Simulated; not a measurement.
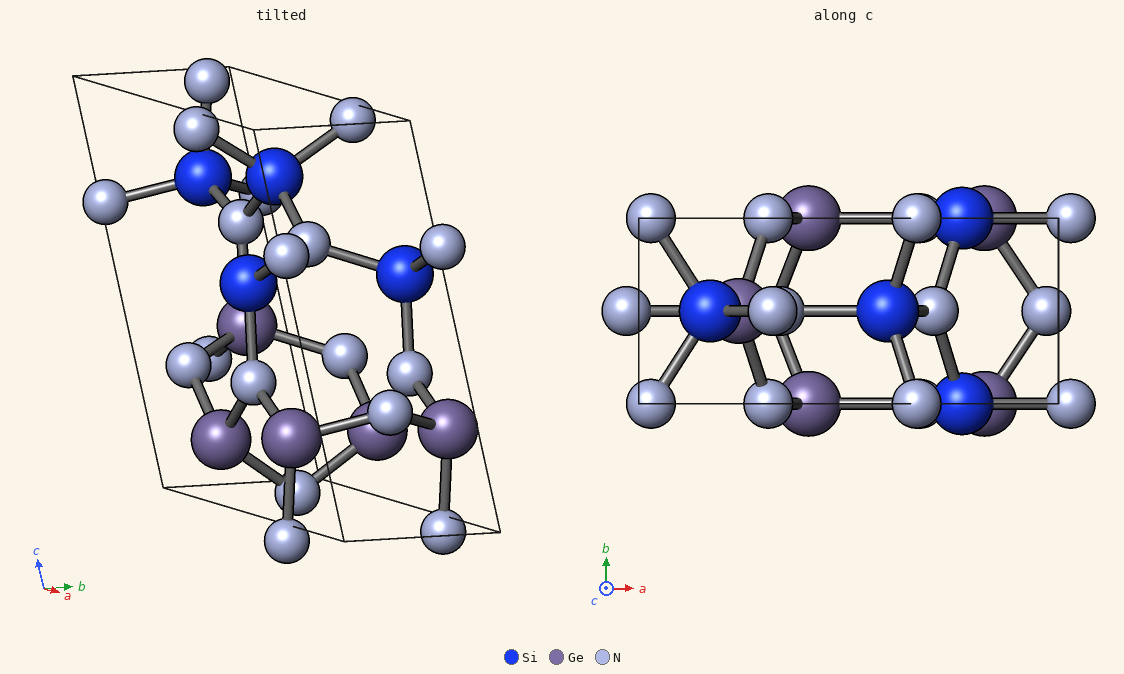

Drawn in the ball-and-stick manner and seen slightly off an axis and along the c axis. The wireframe shows the conventional unit cell.

Si$_{3}$Ge$_{3}$N$_{8}$, space group Pm (No. 6), a = 7.809 Å, b = 2.992 Å, c = 7.835 Å, α = 90.00°, β = 119.88°, γ = 90.00°. The cell started as a structure type filled with these elements by a generator (whether the compound takes this form wasn't checked). Earlier steps of the study may have refined or changed the cell and positions. It was run through an electronic-structure code as a DFT input.

This one geometry was computed with an electronic-structure code (DFT, plane waves, PAW) at five levels of theory: PBE with spin-orbit coupling, PBE0, r2SCAN, HSE06 and PBE. It was relaxed beforehand with r2SCAN.

### Which level gives the highest pressure at this volume, and what does that say about its equilibrium volume?

Highest: PBE with spin-orbit coupling (6.1 GPa) and PBE (6.1 GPa), which points to the largest equilibrium volume. Lowest, with the smallest volume: PBE0 (-0.8 GPa) and HSE06 (-0.6 GPa). Levels within 0.5 GPa of each other can't be told apart.

### How does the band gap change with the level of theory?

PBE: a gap of 3.38 eV, indirect; PBE with spin-orbit coupling: a gap of 3.38 eV, indirect; r2SCAN: a gap of 3.90 eV, indirect; HSE06: a gap of 4.91 eV, indirect; PBE0: a gap of 5.66 eV, indirect.

### Collect the results in a table.

| level | cutoff (eV) | k-mesh of the run's cell | gap (eV) | pressure (GPa) |
| --- | --- | --- | --- | --- |
| PBE with spin-orbit coupling | 420 | 4×8×4 | 3.38 | 6.1 |
| PBE0 | 420 | 2×6×2 | 5.66 | -0.8 |
| r2SCAN | 500 | 4×8×4 | 3.90 | 0.0 |
| HSE06 | 420 | 2×6×2 | 4.91 | -0.6 |
| PBE | 420 | 4×8×4 | 3.38 | 6.1 |

Gaps are taken on the k-mesh, the band path or extra points of each run.

Run times: 5 timed runs behind this (inputs of 14 atoms) took 22 s to 1.9 min of wall time each (median 32 s), on one NVIDIA H100 GPU, with 2 threads of AMD EPYC 7R13 (Zen 3). Among them: r2SCAN single point, 23 s; PBE band structure, 32 s; HSE06 single point, 1.9 min; PBE0 single point, 1.9 min. The times give a sense of scale, and aren't a controlled comparison. The hosts were shared, so the times are rough. The program was a development build.
